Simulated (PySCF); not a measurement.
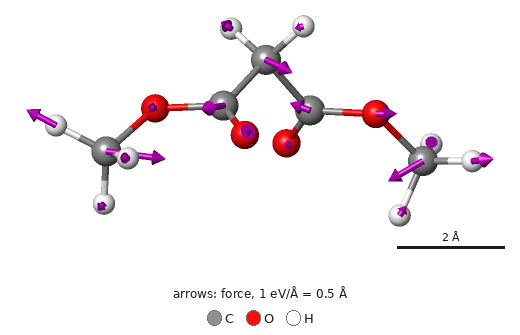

Starting geometry of C5H8O4 with the computed forces as purple arrows. A ball-and-stick model, seen at a tilt.

The start comes from GFN2-xTB. Its atoms were then displaced at random by about 0.01 Å.

All numbers below come from PBE0-D3(BJ)/def2-SVP geometry optimisation, gas phase (PySCF 2.14.0, density-fitted response routines). 

Is this structure relaxed? If not, where do the atoms go?

Answer. It isn't relaxed: the largest force vector, on a C atom, is 2.32 eV/Å. The final displacements have little in common with the starting forces (cosine between the two patterns 0.04). Over 11 geometry steps the energy falls by 16.3 kJ/mol. The atom that moves furthest after the best rigid fit is an O atom (1.05 Å). By element the largest moves are O 1.05 Å, H 0.59 Å, C 0.41 Å. Near-neighbour distances that change, for instance: C–H 1.062 → 1.096 Å, C–O 1.317 → 1.334 Å, C–O 1.434 → 1.419 Å, C–H 1.113 → 1.100 Å. Bond angles that change, for instance: C–C–C 106.5° → 110.4°, H–C–H 112.2° → 108.8°, C–O–C 118.9° → 115.7°. Among other motions, groups turn about C–O by about 35°, C–C by about 35°. Cost: 2.4 min on 1 thread of Arm Neoverse V1, with other jobs on the host.
